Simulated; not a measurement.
# States layer by layer in Mg/Au(100)

The density of states of Mg/Au(100), projected onto the atoms of each layer (r²SCAN, 5 × 5 k-points in the plane). Symbols along the top name the layers, the dashed line is the Fermi level. The brightest or darkest 1 % of values share one colour.

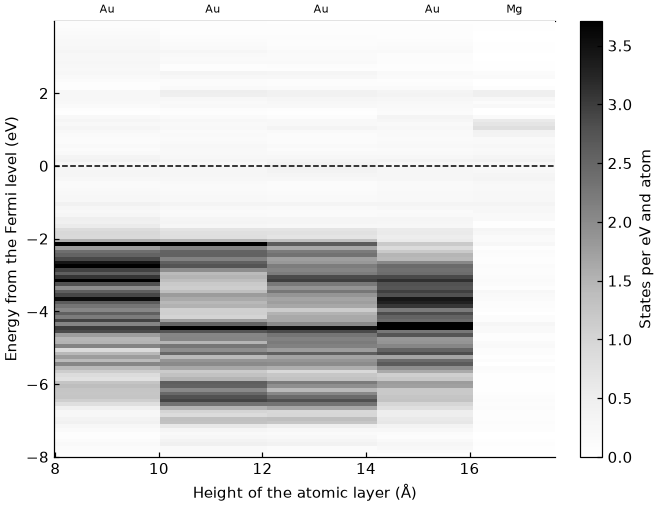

Within 1 eV of the Fermi level the Mg layer at 16.9 Å (one atom a cell, where full layers have four) has the most states, 0.27 per eV and atom, and the Au layers at 11.0, 13.1 and 15.3 Å the fewest, 0.22. There is one Mg atom to 33.3 Å² of surface. Mg sits on the upper face alone, in hollows; whether it would rather sit elsewhere isn't told here. The lower face is bare. Spin–orbit coupling is left out.

Values given without a source come from calculations.

Cost of the run (relaxation of atoms and DOS, r2SCAN, MgAu16, 17 atoms, k-mesh 5×5×1, cutoff 500 eV): 6.1 min of wall time on 4 threads of Arm Neoverse V2, shared host.
